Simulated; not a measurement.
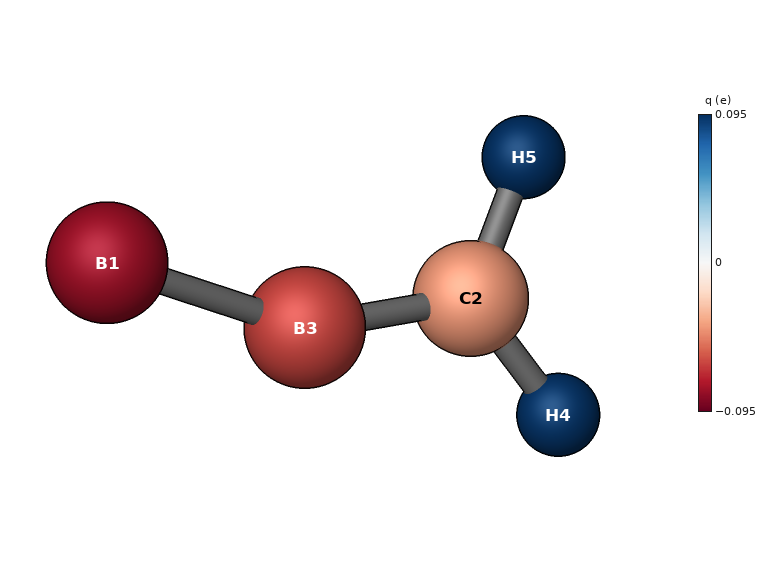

Atoms are coloured by their Mulliken charges. Computed geometry: PBE-D4/def2-SVP optimisation. No frequency run is at hand to confirm it as a minimum. Method: RKS PBE-D4/def2-SVP.

Which atom carries the highest charge (most positive or least negative)?

H4, H5 (0.09 e).

And the lowest?

B1 (−0.08 e).

List the Mulliken charges.

```
atom  value (e)
  B1      −0.08
  C2      −0.04
  B3      −0.06
  H4       0.09
  H5       0.09
```

Mulliken values depend strongly on the basis set and can even reverse the polarity of a bond.

Run time: the run behind this (5 atoms in its input) took 7 s of wall time on 2 threads of Intel Xeon at 2.5 GHz. The host was shared with other jobs. The program was a development build.
